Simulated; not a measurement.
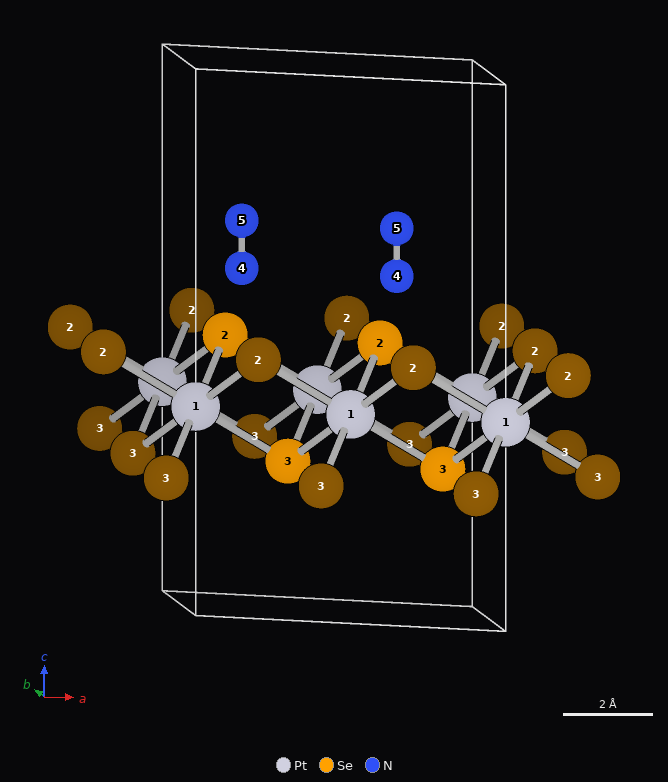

*The structure as given in the input (ball-and-stick view of the 2 × 1 repeat of the cell, with the vacuum cut short, seen slightly off an axis; neighbours outside the cell are drawn fainter; atoms are numbered from 1 in the order of the input). An atom can appear more than once, as a periodic image.*

# Run report: PtSe2N2, geometry relaxation (part 1 of 2)

System: PtSe2N2 (slab, 5 atoms in the cell).
Method: DFT PBE+D3(BJ), scalar-relativistic, plane waves, PAW, PAW set soft_1, no spin polarisation.

The input holds or restrains some coordinates. Forces given for the steps count only the free coordinates. Figures and captions count atoms from 1; the log counts them from 0 in places.

### Input file
```yaml
crystal:
  lattice:
    - [3.7062872862, 0.0, 0.0]
    - [-1.8531436431, 3.2097389436, 0.0]
    - [0.0, 0.0, 19.2499254144]
  atoms:
    - { symbol: Pt, position: [0.0, 0.0, 0.2766225111] }
    - { symbol: Se, position: [0.3333333333, 0.6666666667, 0.3454520094] }
    - { symbol: Se, position: [0.6666666667, 0.3333333333, 0.2077930129] }
    - { symbol: "N", position: [0.3333333333, 1.1666666667, 0.4399978302] }
    - { symbol: "N", position: [0.3333333333, 1.1666666667, 0.4971409088] }
basis:
  ecutwfc: 420
kpoints:
  mp_grid: { grid: [9, 9, 1] }
hamiltonian:
  xc: pbe
  pseudopotentials: { kind: paw, paw: { folder: soft_1 } }
  dispersion: d3bj
scf:
  occupations: { method: gaussian, width: 0.05 }
output:
  forces: true
  eigenvalues: true
relax:
  adjacent_minimum: "off"
  f_tol: 0.025
  max_steps: 16
  constraints: [{ sites: [0, 1, 2] }, { sites: [3, 4], fix: xy }]
efield:
  axis: 3
  dipole_correction: true
  ramp_width: 0.04
```

Launch command:
```bash
dft run input.yaml --threads 1 --pin off --max-ram 3072MiB --backend cpu --events-out ev --progress --plain --runs-dir out
```

### The program's output
```
Engine: dft, aarch64-unknown-linux-gnu
Pseudopotentials: kind: paw
Pseudopotential: Pt, paw, valence charge 18, recommended cutoff 420 eV (normal), [file]
Pseudopotential: Se, paw, valence charge 16, recommended cutoff 420 eV (normal), [file]
Pseudopotential: N, paw, valence charge 5, recommended cutoff 420 eV (normal), [file]
Functional definition: PBE
  parameter kappa = 0.804
  parameter beta = 0.06672455060314922
  exchange = pbe_x(kappa = kappa, mu = beta*pi^2/3)
  correlation = pbe_c(beta = beta)
Crystal: 5 atoms, lattice volume = 229.001 Å³
Basis set: ecut = 420 eV, 4457 PW (Γ), exchange–correlation on 50×50×270 points (8 copies of the dense FFT grid, shifted against one another)
Bands: 36, of which v1, the nominal top of the filled ones, is band 30 counted from 1 (29 counted from 0)
Symmetry: 2 space group operations
Space group: Cm (ITA 8), of the structure as read, at distance tolerance 6.1e-5 Å
k-points: 25 of 81 (time reversal used)
Non-local potential: Pt, projectors of the file, l = 0: 3, l = 1: 2, l = 2: 2, l = 3: 1
Non-local potential: Se, projectors of the file, l = 0: 2, l = 1: 2, l = 2: 3, l = 3: 1
Non-local potential: N, projectors of the file, l = 0: 2, l = 1: 2, l = 2: 1
PAW form: soft (Blöchl's): semilocal exchange-correlation on the pseudo side does not see the compensation charge
PAW one-centre angular grid: Pt, 590 points (default); XC on 64 Gauss nodes
PAW one-centre angular grid: Se, 590 points (default); XC on 64 Gauss nodes
PAW one-centre angular grid: N, 110 points (default); XC on 64 Gauss nodes
Initial density: superposition of atomic densities (neutral atoms: chi_scale 0, normalization atom)
Initial wavefunctions: pseudopotential atomic-orbital guess
Functional: x = pbe(κ = 0.804, μ = 0.2195149727645171), c = pbe(β = 0.06672455060314922)
SCF iter   1: F=—  HF=-24234.261274 eV  |F-HF|=—  |Δ(HF+E_count)|=         —  Δρ=5.92e-2  dr2=7.26e0  ethr=3.10e-3  p=-0.000 e·Å  D=-1.97e-6 V/Å  ΔV_dip=0.00 eV  dr2_dipole=6.24e-2  V_vac-E_F(+/−)=4.94/4.94 eV  ⟨swp⟩=7.2  Hψ=3920  notcnv=0
efield: sawtooth ramp at fractional position 0.8325 (placed from the atoms, in the widest stretch of the axis that holds none; the zero of the levels goes with the place), width 0.0400; the density the first Hamiltonian is built on has a dipole p = -0.000 e·Å; the dipole correction subtracts the counter field D = -1.97e-6 V/Å, which shifts the + side's vacuum level by +0.00 eV against the − side's; the planar-averaged density in the ramp window peaks in size at 7.8e-6 e/Å³
preconditioner: auto → Resta (q_TF=auto, 2.182 Å⁻¹)  ε∞=3.2  [insulator: Δε(μ)=1.082 eV  Ē_g=9.095 eV  σ=0.050 eV  W_gap=1.00  n_scr=42 (ndim 8)  ℏωp=13.4 eV  f_vac=0.580  D(μ)=0.00/eV (n_scr^D=0)  ε∞_Penn≈3.2  vacuum switching on, ρ_ref=6.0e-3 e/Å³]
SCF iter   2: F=—  HF=-24233.073552 eV  |F-HF|=—  |Δ(HF+E_count)|=    1.19e0  Δρ=2.73e-2  dr2=2.61e0  ethr=3.10e-3  p=-0.066 e·Å  D=-5.20e-2 V/Å  ΔV_dip=1.00 eV  dr2_dipole=1.76e-1  V_vac-E_F(+/−)=6.18/5.17 eV  ⟨swp⟩=3.0  Hψ=2047  notcnv=0  defer=39
SCF iter   3: F=—  HF=-24232.681066 eV  |F-HF|=—  |Δ(HF+E_count)|=   3.92e-1  Δρ=1.57e-2  dr2=4.88e-1  ethr=3.10e-3  p=0.009 e·Å  D=6.93e-3 V/Å  ΔV_dip=-0.13 eV  dr2_dipole=6.32e-2  V_vac-E_F(+/−)=5.13/5.26 eV  ⟨swp⟩=2.4  Hψ=1364  notcnv=0  defer=46
SCF iter   4: F=—  HF=-24232.672105 eV  |F-HF|=—  |Δ(HF+E_count)|=   8.96e-3  Δρ=8.74e-3  dr2=7.33e-1  ethr=8.13e-4  p=-0.059 e·Å  D=-4.63e-2 V/Å  ΔV_dip=0.89 eV  dr2_dipole=2.01e-1  V_vac-E_F(+/−)=5.42/4.53 eV  ⟨swp⟩=3.2  Hψ=1653  notcnv=0  defer=40
SCF iter   5: F=—  HF=-24232.591714 eV  |F-HF|=—  |Δ(HF+E_count)|=   8.04e-2  Δρ=2.54e-3  dr2=1.09e-2  ethr=8.13e-4  p=-0.011 e·Å  D=-8.83e-3 V/Å  ΔV_dip=0.17 eV  dr2_dipole=4.24e-4  V_vac-E_F(+/−)=5.05/4.88 eV  ⟨swp⟩=2.5  Hψ=1081  notcnv=0  defer=40
SCF iter   6: F=—  HF=-24232.592386 eV  |F-HF|=—  |Δ(HF+E_count)|=   6.72e-4  Δρ=1.03e-3  dr2=2.98e-3  ethr=1.82e-5  p=-0.008 e·Å  D=-6.70e-3 V/Å  ΔV_dip=0.13 eV  dr2_dipole=9.98e-5  V_vac-E_F(+/−)=4.99/4.87 eV  ⟨swp⟩=2.0  Hψ=1593  notcnv=0  defer=42
SCF iter   7: F=—  HF=-24232.592262 eV  |F-HF|=—  |Δ(HF+E_count)|=   1.24e-4  Δρ=4.61e-4  dr2=5.74e-4  ethr=4.97e-6  p=-0.010 e·Å  D=-8.28e-3 V/Å  ΔV_dip=0.16 eV  dr2_dipole=2.75e-6  V_vac-E_F(+/−)=5.01/4.85 eV  ⟨swp⟩=2.0  Hψ=1062  notcnv=0  defer=42
SCF iter   8: F=—  HF=-24232.592425 eV  |F-HF|=—  |Δ(HF+E_count)|=   1.63e-4  Δρ=1.76e-4  dr2=1.17e-4  ethr=9.57e-7  p=-0.011 e·Å  D=-9.04e-3 V/Å  ΔV_dip=0.17 eV  dr2_dipole=1.90e-6  V_vac-E_F(+/−)=5.01/4.84 eV  ⟨swp⟩=2.0  Hψ=1255  notcnv=0  defer=42
SCF iter   9: F=-24232.592442 eV  HF=-24232.592441 eV  |F-HF|=1.24e-6  |Δ(HF+E_count)|=   1.58e-5  Δρ=4.96e-5  dr2=7.02e-6  ethr=2.60e-8  p=-0.012 e·Å  D=-9.24e-3 V/Å  ΔV_dip=0.18 eV  dr2_dipole=6.81e-9  V_vac-E_F(+/−)=5.01/4.84 eV  ⟨swp⟩=11.6  Hψ=4556  notcnv=0
SCF 1 converged in 9 iterations: F = -24232.592442 eV  dr2 = 7.02e-6
  greatest PAW one-centre occupation: 1.000 electrons in one spin orbital (limit 2), on the Pt atom at site 0 (counted from 0), in its partial waves of l = 0
relax step   1: F+E_penalty+E_count = -24232.59244224 eV  Δ(F+E_penalty+E_count) = +0.000e0 eV  max|allowed force component| = 1.361e0 eV/Å  Δτ_max = 0.0000 Å  (9 SCF iters, dr2 threshold 1.56e-5 eV, accepted)
Initial density: handed on by an earlier stage of this run
Initial wavefunctions: those handed on with the density
iter 1 solved again at ethr=8.10e-4 eV; its pass at ethr=3.10e-3 eV (dr2=4.86e-1 eV) is discarded
SCF iter   1: F=—  HF=-24232.836761 eV  |F-HF|=—  |Δ(HF+E_count)|=         —  Δρ=3.17e-2  dr2=5.07e-1  ethr=8.10e-4  p=-0.012 e·Å  D=-9.24e-3 V/Å  ΔV_dip=0.18 eV  dr2_dipole=3.73e-3  V_vac-E_F(+/−)=5.06/4.88 eV  ⟨swp⟩=1.0  Hψ=3463  notcnv=0  defer=15
efield: sawtooth ramp at fractional position 0.8325 (handed on by an earlier solve), width 0.0400; the density the first Hamiltonian is built on has a dipole p = -0.012 e·Å; the dipole correction subtracts the counter field D = -9.24e-3 V/Å, which shifts the + side's vacuum level by +0.18 eV against the − side's; the planar-averaged density in the ramp window peaks in size at 1.0e-5 e/Å³
preconditioner: auto → Resta (q_TF=auto, 2.182 Å⁻¹)  ε∞=3.2  [insulator: Δε(μ)=1.240 eV  Ē_g=9.132 eV  σ=0.050 eV  W_gap=1.00  n_scr=42 (ndim 8)  ℏωp=13.4 eV  f_vac=0.589  D(μ)=0.00/eV (n_scr^D=0)  ε∞_Penn≈3.2  vacuum switching on, ρ_ref=6.0e-3 e/Å³]
SCF iter   2: F=—  HF=-24232.818176 eV  |F-HF|=—  |Δ(HF+E_count)|=   1.86e-2  Δρ=1.57e-2  dr2=1.64e-1  ethr=8.10e-4  p=-0.029 e·Å  D=-2.32e-2 V/Å  ΔV_dip=0.45 eV  dr2_dipole=9.13e-3  V_vac-E_F(+/−)=5.30/4.85 eV  ⟨swp⟩=2.0  Hψ=1360  notcnv=0  defer=15
SCF iter   3: F=—  HF=-24232.814862 eV  |F-HF|=—  |Δ(HF+E_count)|=   3.31e-3  Δρ=8.15e-3  dr2=7.70e-2  ethr=2.73e-4  p=-0.001 e·Å  D=-4.66e-4 V/Å  ΔV_dip=0.01 eV  dr2_dipole=1.01e-2  V_vac-E_F(+/−)=4.93/4.92 eV  ⟨swp⟩=2.1  Hψ=1363  notcnv=0  defer=39
SCF iter   4: F=—  HF=-24232.808482 eV  |F-HF|=—  |Δ(HF+E_count)|=   6.38e-3  Δρ=1.27e-3  dr2=2.34e-2  ethr=1.28e-4  p=-0.019 e·Å  D=-1.48e-2 V/Å  ΔV_dip=0.28 eV  dr2_dipole=5.89e-3  V_vac-E_F(+/−)=5.09/4.80 eV  ⟨swp⟩=2.0  Hψ=1604  notcnv=0  defer=46
SCF iter   5: F=—  HF=-24232.806327 eV  |F-HF|=—  |Δ(HF+E_count)|=   2.16e-3  Δρ=5.25e-4  dr2=4.51e-4  ethr=3.89e-5  p=-0.010 e·Å  D=-8.15e-3 V/Å  ΔV_dip=0.16 eV  dr2_dipole=5.52e-6  V_vac-E_F(+/−)=5.03/4.87 eV  ⟨swp⟩=2.0  Hψ=949  notcnv=0  defer=46
SCF iter   6: F=—  HF=-24232.806394 eV  |F-HF|=—  |Δ(HF+E_count)|=   6.74e-5  Δρ=1.49e-4  dr2=6.67e-5  ethr=1.67e-7  p=-0.010 e·Å  D=-7.64e-3 V/Å  ΔV_dip=0.15 eV  dr2_dipole=1.22e-6  V_vac-E_F(+/−)=5.02/4.87 eV  ⟨swp⟩=9.7  Hψ=4050  notcnv=0
SCF iter   7: F=-24232.806397 eV  HF=-24232.806397 eV  |F-HF|=6.48e-8  |Δ(HF+E_count)|=   2.49e-6  Δρ=3.49e-5  dr2=3.51e-6  ethr=1.11e-7  p=-0.009 e·Å  D=-7.39e-3 V/Å  ΔV_dip=0.14 eV  dr2_dipole=4.12e-7  V_vac-E_F(+/−)=5.01/4.87 eV  ⟨swp⟩=7.2  Hψ=3515  notcnv=0
SCF 2 converged in 7 iterations: F = -24232.806397 eV  dr2 = 3.51e-6
[... from here on the iterations of each SCF are left out, up to the last one ...]
relax step   2: F+E_penalty+E_count = -24232.80639659 eV  Δ(F+E_penalty+E_count) = -2.140e-1 eV  max|allowed force component| = 7.418e-1 eV/Å  Δτ_max = 0.1962 Å  (7 SCF iters, dr2 threshold 1.00e-4 eV, accepted)
efield: sawtooth ramp at fractional position 0.8325 (handed on by an earlier solve), width 0.0400; the density the first Hamiltonian is built on has a dipole p = -0.009 e·Å; the dipole correction subtracts the counter field D = -7.39e-3 V/Å, which shifts the + side's vacuum level by +0.14 eV against the − side's; the planar-averaged density in the ramp window peaks in size at 8.0e-6 e/Å³
preconditioner: auto → Resta (q_TF=auto, 2.182 Å⁻¹)  ε∞=3.2  [insulator: Δε(μ)=1.316 eV  Ē_g=9.099 eV  σ=0.050 eV  W_gap=1.00  n_scr=42 (ndim 8)  ℏωp=13.4 eV  f_vac=0.582  D(μ)=0.00/eV (n_scr^D=0)  ε∞_Penn≈3.2  vacuum switching on, ρ_ref=6.0e-3 e/Å³]
SCF 3 converged in 7 iterations: F = -24232.944939 eV  dr2 = 3.25e-6
relax step   3: F+E_penalty+E_count = -24232.94493872 eV  Δ(F+E_penalty+E_count) = -1.385e-1 eV  max|allowed force component| = 5.158e-1 eV/Å  Δτ_max = 0.1952 Å  (7 SCF iters, dr2 threshold 3.44e-5 eV, accepted)
efield: sawtooth ramp at fractional position 0.8325 (handed on by an earlier solve), width 0.0400; the density the first Hamiltonian is built on has a dipole p = -0.005 e·Å; the dipole correction subtracts the counter field D = -3.96e-3 V/Å, which shifts the + side's vacuum level by +0.08 eV against the − side's; the planar-averaged density in the ramp window peaks in size at 8.4e-6 e/Å³
preconditioner: auto → Resta (q_TF=auto, 2.182 Å⁻¹)  ε∞=3.2  [insulator: Δε(μ)=1.373 eV  Ē_g=9.078 eV  σ=0.050 eV  W_gap=1.00  n_scr=42 (ndim 8)  ℏωp=13.4 eV  f_vac=0.577  D(μ)=0.00/eV (n_scr^D=0)  ε∞_Penn≈3.2  vacuum switching on, ρ_ref=6.0e-3 e/Å³]
SCF 4 converged in 7 iterations: F = -24233.032022 eV  dr2 = 3.56e-6
relax step   4: F+E_penalty+E_count = -24233.03202233 eV  Δ(F+E_penalty+E_count) = -8.708e-2 eV  max|allowed force component| = 2.092e-1 eV/Å  Δτ_max = 0.1951 Å  (7 SCF iters, dr2 threshold 7.91e-5 eV, accepted)
efield: sawtooth ramp at fractional position 0.8325 (handed on by an earlier solve), width 0.0400; the density the first Hamiltonian is built on has a dipole p = -0.001 e·Å; the dipole correction subtracts the counter field D = -1.15e-3 V/Å, which shifts the + side's vacuum level by +0.02 eV against the − side's; the planar-averaged density in the ramp window peaks in size at 1.0e-5 e/Å³
preconditioner: auto → Resta (q_TF=auto, 2.182 Å⁻¹)  ε∞=3.2  [insulator: Δε(μ)=1.401 eV  Ē_g=9.059 eV  σ=0.050 eV  W_gap=1.00  n_scr=42 (ndim 8)  ℏωp=13.4 eV  f_vac=0.573  D(μ)=0.00/eV (n_scr^D=0)  ε∞_Penn≈3.2  vacuum switching on, ρ_ref=6.0e-3 e/Å³]
SCF 5 converged in 9 iterations: F = -24233.084139 eV  dr2 = 1.31e-7
relax step   5: F+E_penalty+E_count = -24233.08413901 eV  Δ(F+E_penalty+E_count) = -5.212e-2 eV  max|allowed force component| = 2.229e-1 eV/Å  Δτ_max = 0.1950 Å  (9 SCF iters, dr2 threshold 7.20e-6 eV, accepted)
efield: sawtooth ramp at fractional position 0.8325 (handed on by an earlier solve), width 0.0400; the density the first Hamiltonian is built on has a dipole p = 0.001 e·Å; the dipole correction subtracts the counter field D = 8.23e-4 V/Å, which shifts the + side's vacuum level by -0.02 eV against the − side's; the planar-averaged density in the ramp window peaks in size at 7.5e-6 e/Å³
preconditioner: auto → Resta (q_TF=auto, 2.182 Å⁻¹)  ε∞=3.2  [insulator: Δε(μ)=1.392 eV  Ē_g=9.040 eV  σ=0.050 eV  W_gap=1.00  n_scr=42 (ndim 8)  ℏωp=13.4 eV  f_vac=0.570  D(μ)=0.00/eV (n_scr^D=0)  ε∞_Penn≈3.2  vacuum switching on, ρ_ref=5.9e-3 e/Å³]
SCF 6 converged in 7 iterations: F = -24233.112705 eV  dr2 = 2.42e-6
relax step   6: F+E_penalty+E_count = -24233.11270498 eV  Δ(F+E_penalty+E_count) = -2.857e-2 eV  max|allowed force component| = 8.097e-2 eV/Å  Δτ_max = 0.1949 Å  (7 SCF iters, dr2 threshold 8.17e-6 eV, accepted)
efield: sawtooth ramp at fractional position 0.8325 (handed on by an earlier solve), width 0.0400; the density the first Hamiltonian is built on has a dipole p = 0.002 e·Å; the dipole correction subtracts the counter field D = 1.55e-3 V/Å, which shifts the + side's vacuum level by -0.03 eV against the − side's; the planar-averaged density in the ramp window peaks in size at 9.3e-6 e/Å³
preconditioner: auto → Resta (q_TF=auto, 2.182 Å⁻¹)  ε∞=3.2  [insulator: Δε(μ)=1.380 eV  Ē_g=9.029 eV  σ=0.050 eV  W_gap=1.00  n_scr=42 (ndim 8)  ℏωp=13.4 eV  f_vac=0.568  D(μ)=0.00/eV (n_scr^D=0)  ε∞_Penn≈3.2  vacuum switching on, ρ_ref=5.9e-3 e/Å³]
SCF 7 converged in 9 iterations: F = -24233.125720 eV  dr2 = 6.33e-8
relax step   7: F+E_penalty+E_count = -24233.12571983 eV  Δ(F+E_penalty+E_count) = -1.301e-2 eV  max|allowed force component| = 3.154e-2 eV/Å  Δτ_max = 0.1950 Å  (9 SCF iters, dr2 threshold 8.65e-7 eV, accepted)
efield: sawtooth ramp at fractional position 0.8325 (handed on by an earlier solve), width 0.0400; the density the first Hamiltonian is built on has a dipole p = 0.003 e·Å; the dipole correction subtracts the counter field D = 2.07e-3 V/Å, which shifts the + side's vacuum level by -0.04 eV against the − side's; the planar-averaged density in the ramp window peaks in size at 7.7e-6 e/Å³
preconditioner: auto → Resta (q_TF=auto, 2.182 Å⁻¹)  ε∞=3.2  [insulator: Δε(μ)=1.376 eV  Ē_g=9.007 eV  σ=0.050 eV  W_gap=1.00  n_scr=42 (ndim 8)  ℏωp=13.4 eV  f_vac=0.567  D(μ)=0.00/eV (n_scr^D=0)  ε∞_Penn≈3.2  vacuum switching on, ρ_ref=5.9e-3 e/Å³]
SCF 8 converged in 9 iterations: F = -24233.128526 eV  dr2 = 2.81e-8
relax step   8: F+E_penalty+E_count = -24233.12852564 eV  Δ(F+E_penalty+E_count) = -2.806e-3 eV  max|allowed force component| = 8.373e-3 eV/Å  Δτ_max = 0.1151 Å  (9 SCF iters, accepted)
```

Cost: the PBE+D3(BJ) relaxation behind this (5 atoms in its input) took 3 min of wall time on one thread of Arm Neoverse V2, with a peak memory of 0.49 GiB. The host was shared with other jobs. The program was a development build.
